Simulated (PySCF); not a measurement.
# Excited-state calculation, with input and output: C$_{6}$H$_{6}$O$_{3}$

C$_{6}$H$_{6}$O$_{3}$, SMILES COCc1cc(=O)c1=O, computed with TDDFT PBE0/def2-SVPD, vertical, gas phase, core orbitals frozen in the response (PySCF 2.14.0).

The geometry comes from this level: GFN2-xTB.

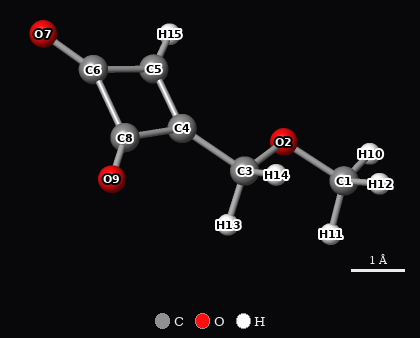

**Figure 1.** The structure as given in the input (ball-and-stick view, seen at a tilt; atoms are numbered from 1 in the order of the input). Bond lengths as drawn: C–C 1.36 to 1.55 Å, C–H 1.07 to 1.11 Å and C–O 1.19 to 1.41 Å.

## Summary

| quantity | value |
| --- | --- |
| outcome | converged |
| total energy | −457.022774 hartree |
| HOMO | −7.31 eV |
| LUMO | −2.24 eV |
| dipole moment | 5.90 D |
| mean polarisability | 81.30 a.u. |
| lowest singlet excitation | 3.36 eV |
| hardware | 1 CPU thread, shared host |
| wall time | 47 s |
| peak memory | 0.93 GiB |

## The input
```
{"job": {"kind": "uv", "xc": "PBE0", "basis": "def2-SVPD", "nstates": 6, "ntriplets": 2}, "charge": 0, "multiplicity": 1}
C     -2.689141     0.409903    -0.233100
O     -1.342343     0.649539     0.095014
C     -0.508262    -0.443639    -0.184638
C      0.889474    -0.147267     0.179263
C      1.548281     0.913664     0.714936
C      2.871055     0.241810     0.681308
O      3.991630     0.516581     0.985398
C      2.132470    -0.976157     0.071581
O      2.391857    -2.074984    -0.314723
H     -3.235021     1.313222     0.028660
H     -3.092117    -0.437544     0.334475
H     -2.808118     0.208570    -1.304566
H     -0.833230    -1.342256     0.370971
H     -0.544773    -0.706895    -1.257593
H      1.223821     1.883441     1.041308
```

The first line tells a small driver script what to run in PySCF; the rest is the geometry in Å.

Command:
```bash
OMP_NUM_THREADS=1 python <driver script> task.json out
```

## What the program printed
```
coarse grid: 13496 points
cycle   1  E = -456.6787503523  dE =  1.707e+00  |g| = 1.121e+00  |ddm| = 7.068e+00
cycle   2  E = -455.4020248931  dE =  1.277e+00  |g| = 2.773e+00  |ddm| = 7.384e+00
cycle   3  E = -456.9263056024  dE = -1.524e+00  |g| = 2.342e-01  |ddm| = 6.041e+00
cycle   4  E = -456.9333938763  dE = -7.088e-03  |g| = 1.591e-01  |ddm| = 5.672e-01
cycle   5  E = -456.9382636133  dE = -4.870e-03  |g| = 2.812e-02  |ddm| = 2.299e-01
cycle   6  E = -456.9384376314  dE = -1.740e-04  |g| = 7.485e-03  |ddm| = 7.708e-02
cycle   7  E = -456.9384473514  dE = -9.720e-06  |g| = 3.223e-03  |ddm| = 1.771e-02
cycle   8  E = -456.9384496859  dE = -2.335e-06  |g| = 1.002e-03  |ddm| = 9.073e-03
final grid: 133104 points
cycle   9  E = -457.0227178388  dE = -8.077e-07  |g| = 1.687e-02  |ddm| = 1.629e-01
cycle  10  E = -457.0225239068  dE =  1.939e-04  |g| = 3.565e-02  |ddm| = 6.610e-02
cycle  11  E = -457.0227713317  dE = -2.474e-04  |g| = 3.621e-03  |ddm| = 4.972e-02
cycle  12  E = -457.0227738492  dE = -2.517e-06  |g| = 4.256e-04  |ddm| = 4.261e-03
cycle  13  E = -457.0227738852  dE = -3.598e-08  |g| = 1.211e-04  |ddm| = 6.905e-04
cycle  14  E = -457.0227738884  dE = -3.284e-09  |g| = 3.212e-05  |ddm| = 3.303e-04
cycle  15  E = -457.0227738887  dE = -2.271e-10  |g| = 1.353e-05  |ddm| = 1.009e-04
```

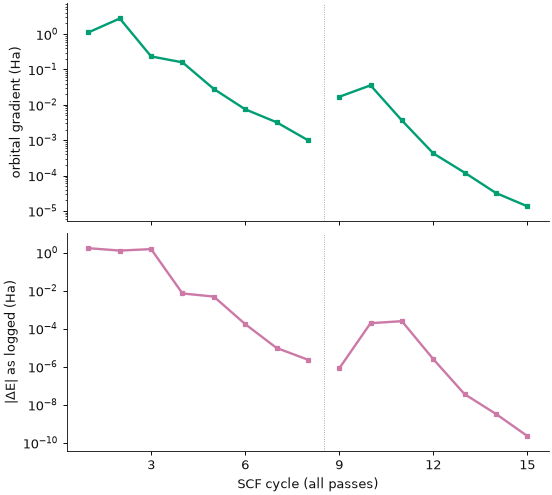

**Figure 2.** Convergence of the self-consistent field: orbital gradient and size of the energy change against the SCF cycle. The dotted line marks the change from a coarse to the final integration grid. The first 8 cycles use a coarse grid, the final grid takes over at cycle 9, and the field converges after 15 cycles in all.

```
converged SCF energy = -457.0227738887

Static polarisability (au): isotropic 81.300, principal 52.883 82.972 108.044

Singlet excitations
state   eV       nm        f      main configurations
  1   3.3618    368.8   0.00000   H->L 0.95
  2   3.5881    345.5   0.00012   H->L+1 0.95
  3   5.1318    241.6   0.04054   H-1->L 0.97
  4   5.4505    227.5   0.00000   H-3->L 0.64, H-3->L+1 0.32
  5   5.6307    220.2   0.00003   H-3->L+1 0.64, H-3->L 0.33
  6   5.6807    218.3   0.01621   H-1->L+1 0.98

Triplet excitations (Tamm-Dancoff, eV): 2.9532 3.0923
```

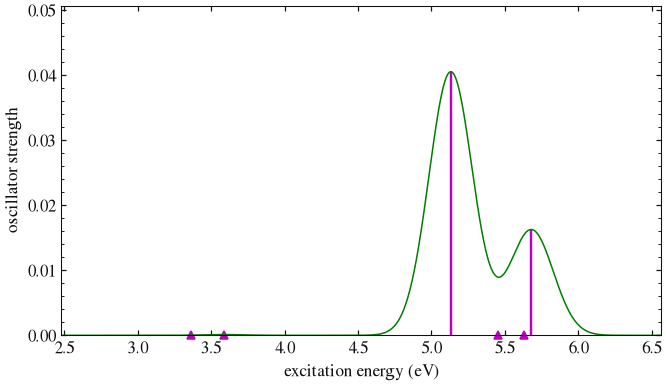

**Figure 3.** Computed excitations as sticks (degenerate states added up, dark ones marked on the axis), with a Gaussian envelope of 0.35 eV full width at half maximum, scaled to the tallest. Of the 6 states the lowest lies at 3.36 eV (f = 0.000); the strongest line is at 5.13 eV, or 242 nm (f = 0.041).

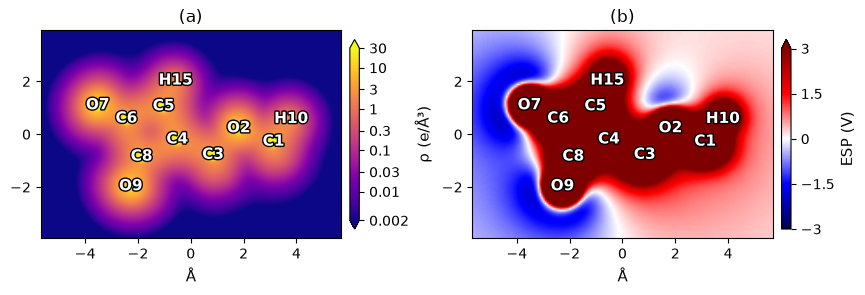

**Figure 4.** (a) electron density; (b) electrostatic potential on the plane of atoms O2, C3 and C4. Atoms in the plane: C, O and H. C–O (1.19 Å): ρ is about 3.4 e/Å³ halfway. C–C (1.36 Å): ρ at the midpoint is about 2.2 e/Å³. C–H (1.07 Å): ρ at the midpoint is about 2.1 e/Å³. C–C (1.47 Å): ρ at the midpoint is about 1.8 e/Å³. C–C (1.55 Å): ρ at the midpoint is about 1.6 e/Å³.

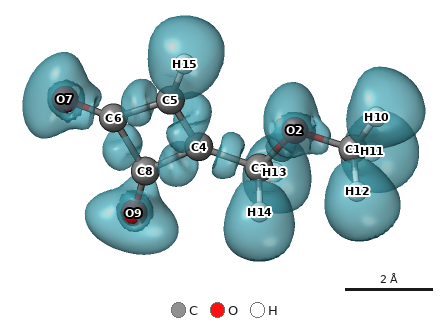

**Figure 5.** Isosurface of the ELF at 0.75 (cyan), seen at a tilt. Core shells and regions of very low density are left out. Along the contacts the grid gives the following. C–O (1.19 Å): the ELF peaks at about 0.90 between the atoms; a multiple bond by its length, whose ELF region spreads away from the axis. C–C (1.36 Å): the ELF peaks at about 0.90 between the atoms; a double or triple bond.

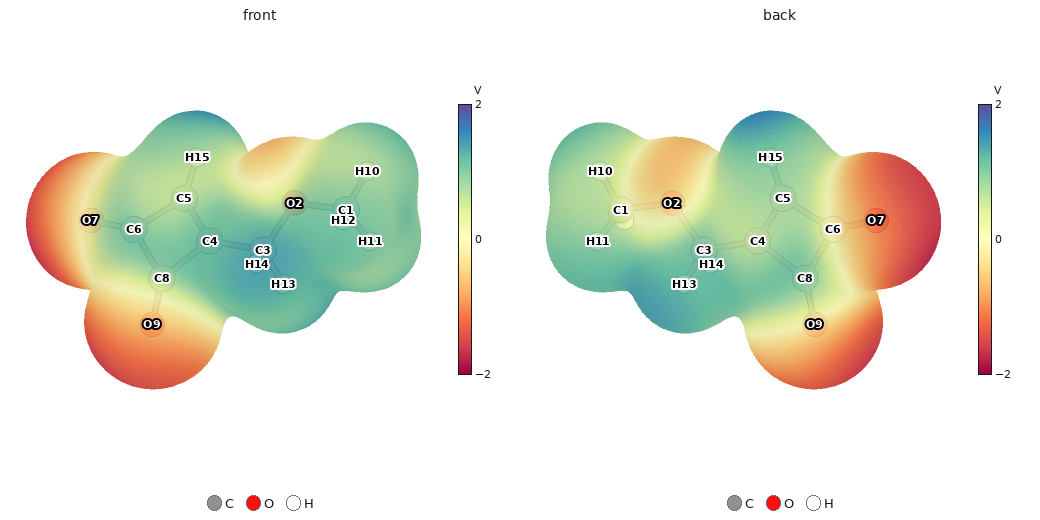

**Figure 6.** The molecular electrostatic potential painted on the density surface at 0.002 e/bohr³, seen at a tilt and from behind; the colour scale runs from red (negative) to blue (positive). A positive charge is drawn to the negative regions and a negative charge to the positive ones. Its dipole moment is 5.90 D.

Hardware: one thread of Arm Neoverse V1. The machine was shared with other jobs.
